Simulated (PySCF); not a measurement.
**C₄H₉NO₂Si: density, localisation and related maps**

Input file:

```
{"job": {"kind": "nmr", "xc": "PBE0", "basis": "pcSseg-1"}, "charge": 0, "multiplicity": 1}
O      2.535307    -1.689500    -0.804502
C      2.154626    -0.654086    -0.316026
N      0.886892    -0.350050     0.013843
C     -0.161503    -1.336318    -0.197628
C     -1.449408    -0.566052    -0.469854
C     -1.512394     0.596753     0.528384
Si     0.300555     1.129976     0.746999
O      0.833449     2.458214    -0.010617
H      2.836830     0.187773    -0.094979
H     -0.264981    -1.949832     0.703378
H      0.123884    -1.987798    -1.025877
H     -2.314694    -1.223963    -0.388747
H     -1.417206    -0.171709    -1.487647
H     -2.177018     1.382279     0.173849
H     -1.922591     0.245040     1.474165
H      0.793459     1.339874     2.096370
H      0.747797     2.601429    -0.951018
```

Launched as:

```sh
OMP_NUM_THREADS=1 python probes_run.py task.json out
```

Geometry: GFN2-xTB.

All numbers below come from PySCF, PBE0/pcSseg-1, SCF density, gas phase, non-relativistic.

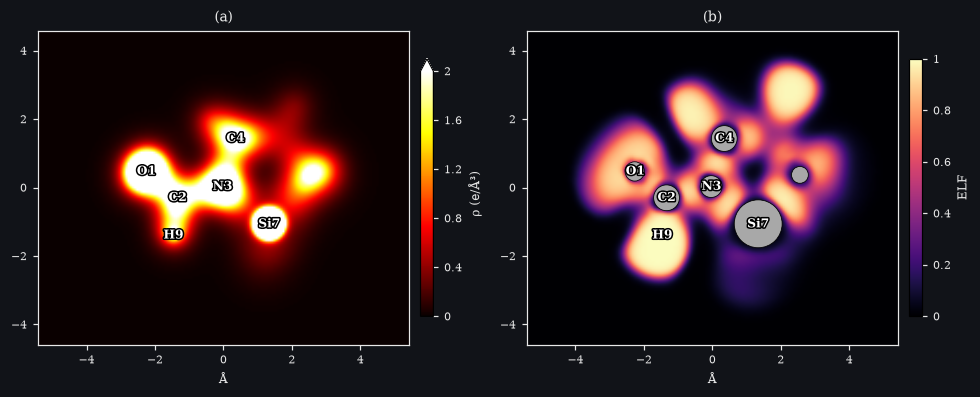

Figure 1. (a) electron density; (b) ELF on the plane of atoms O1, C2 and H9. Grey discs cover the atomic cores in the ELF map.

**Read the bonding off the picture.**

- Atoms in the plane: O, C, N, Si and H.
- C–O (1.21 Å): ρ is about 3.3 e/Å³ halfway; the ELF peaks at about 0.85 between the atoms (a short, multiple covalent bond).
- C–N (1.34 Å): ρ is about 2.4 e/Å³ halfway; the ELF peaks at about 0.90 between the atoms, as expected for localised, covalent bonding.
- Si–N (1.75 Å): the density is about 1 e/Å³ at the midpoint; the ELF peaks at about 0.90 between the atoms (a polar covalent bond).
- The ELF also peaks beside O1, away from the bonds: lone-pair regions.

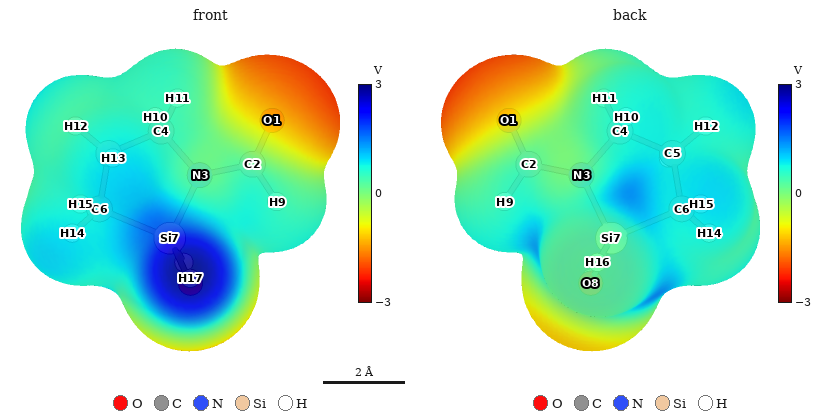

Figure 2. The electrostatic potential painted on the density surface at 0.002 e/bohr³, seen from the front and from behind; red is negative and blue positive.

**Which sites attract a positive test charge, and which a negative one?**

A positive charge is drawn to the negative regions and a negative charge to the positive ones. The most negative region (about −2.1 V, or −48 kcal/mol for a unit charge) lies over O1, the most positive (about +2.8 V, or +65 kcal/mol for a unit charge) over H17. O1 is a likely acceptor of a hydrogen bond.

**What dipole moment does the calculation give?**

Its dipole moment is 3.95 D.

Time and hardware: the PBE0/pcSseg-1 NMR shielding run behind this (17 atoms in its input) took 42 s of wall time on one thread of Arm Neoverse V1, with a peak memory of 0.84 GiB. The host was shared, so the time is rough.
